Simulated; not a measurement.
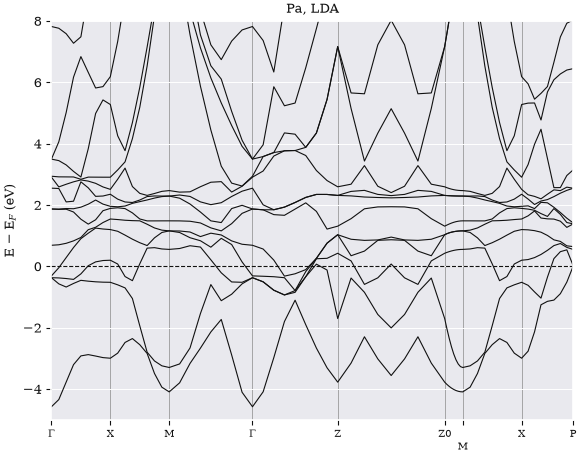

Band structure. Energies are counted from the Fermi level. The path runs straight from each named point to the next.

Structure: Pa, space group I4/mmm, 1 atom in the cell.

Level of theory: DFT, LDA, all-electron PAW with datasets made for the crystal, scalar-relativistic, no spin polarisation, 13×13×13 k mesh, 300 eV cutoff, Fermi-Dirac smearing of 0.05 eV.

Does this material conduct, going by its bands?

A metal: bands cross the Fermi level along this path.

Which levels at Z0 lie nearest to the Fermi level?

At Z0 the nearest levels lie 1.70 eV below and 0.43 eV above the Fermi level.

On which lines of the path do bands cross the Fermi level?

Bands cross the Fermi level on Γ–X, X–M, M–Γ, Γ–Z, Z–Z0, M–X and X–P, and not on Z0–M.

The cell is at −6 GPa in this functional. Spin-orbit coupling is left out, which matters for Pa.

Time and hardware: a run of the calculation behind this took 19 s of wall time on one thread (processor not recorded). The program was a development build.
